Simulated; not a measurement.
```sh
dft run in.yaml --threads 11 --pin off --events-out ev --progress --plain --max-ram 174080MiB --backend cuda --devices 0, --max-vram 75GiB
```

```yaml
crystal:
  periodic: [false, false, false]
  atoms:
    - {symbol: C, position_ang: [-0.717691, -1.740714, 2.801275]}
    - {symbol: C, position_ang: [-1.396564, -1.221173, 1.551401]}
    - {symbol: C, position_ang: [-2.902985, -1.367856, 1.592609]}
    - {symbol: O, position_ang: [-1.078169, 0.146880, 1.395947]}
    - {symbol: Ti, position_ang: [-0.263164, 1.390189, 0.474617]}
    - {symbol: Cl, position_ang: [1.348480, 2.301920, 1.695398]}
    - {symbol: Cl, position_ang: [-1.717081, 2.921160, -0.205496]}
    - {symbol: O, position_ang: [0.472755, 0.661723, -0.919583]}
    - {symbol: C, position_ang: [1.283060, 0.488892, -2.063930]}
    - {symbol: C, position_ang: [1.178231, 1.719227, -2.939733]}
    - {symbol: C, position_ang: [2.700552, 0.192209, -1.622747]}
    - {symbol: H, position_ang: [0.362801, -1.599892, 2.741369]}
    - {symbol: H, position_ang: [-0.922979, -2.806132, 2.927152]}
    - {symbol: H, position_ang: [-1.087083, -1.208617, 3.680692]}
    - {symbol: H, position_ang: [-1.002818, -1.753842, 0.675306]}
    - {symbol: H, position_ang: [-3.177243, -2.421622, 1.678734]}
    - {symbol: H, position_ang: [-3.355338, -0.964119, 0.685436]}
    - {symbol: H, position_ang: [-3.311235, -0.830441, 2.451372]}
    - {symbol: H, position_ang: [0.876752, -0.377365, -2.600520]}
    - {symbol: H, position_ang: [1.585935, 2.589918, -2.420347]}
    - {symbol: H, position_ang: [1.740711, 1.572413, -3.864317]}
    - {symbol: H, position_ang: [0.137409, 1.924641, -3.194080]}
    - {symbol: H, position_ang: [2.730966, -0.694978, -0.988139]}
    - {symbol: H, position_ang: [3.104818, 1.035735, -1.058557]}
    - {symbol: H, position_ang: [3.336479, 0.017542, -2.493357]}
basis:
  gaussian: {orbitals: def2-TZVPP}
hamiltonian: {xc: {name: wB97M-V}}
output: {forces: true, orbitals: {seedname: orbitals}}
```

What structure does this define?

It has 25 atoms: 6 carbon, 14 hydrogen, 2 chlorine, 2 oxygen and 1 titanium (C6H14Cl2O2Ti). Its SMILES string is `CC(C)[O][Ti]([Cl])([Cl])[O]C(C)C`. The point group is C1. Coordination, clear cases only: 6 C tetrahedral; 1 O bent; 1 Ti tetrahedral.

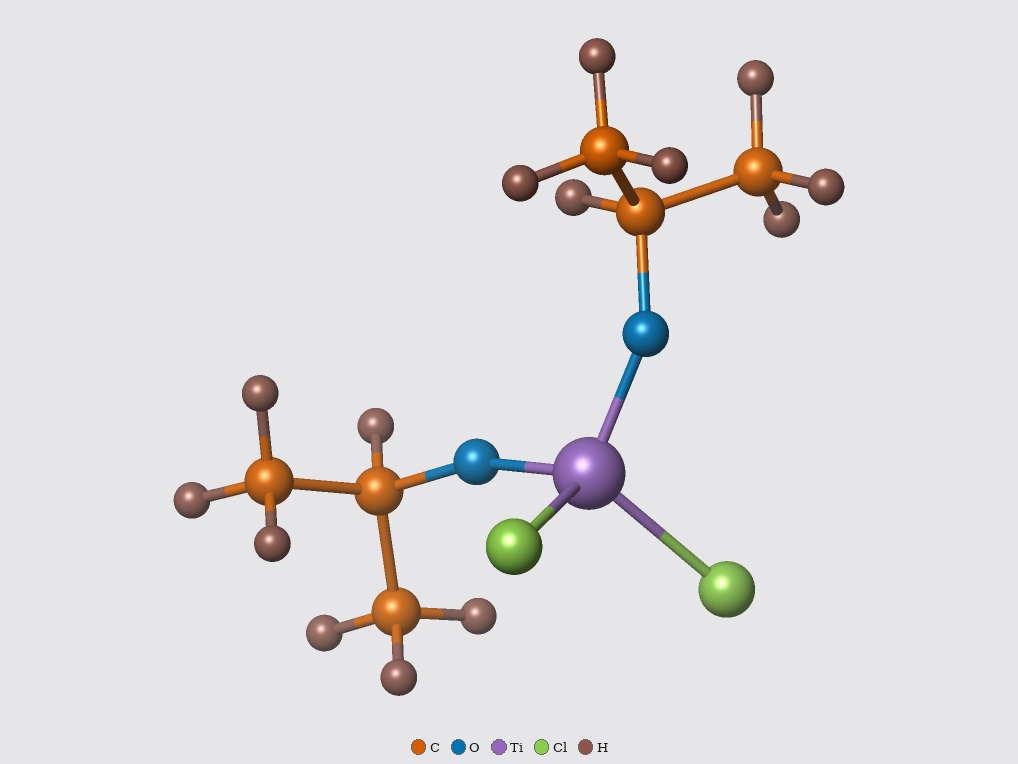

Cost: the wB97M-V/def2-TZVPP single point behind this (25 atoms in its input) took 9 s of wall time on one NVIDIA H100 GPU, with 11 threads of AMD EPYC 7R13. The host was shared with other jobs. The program was a development build.
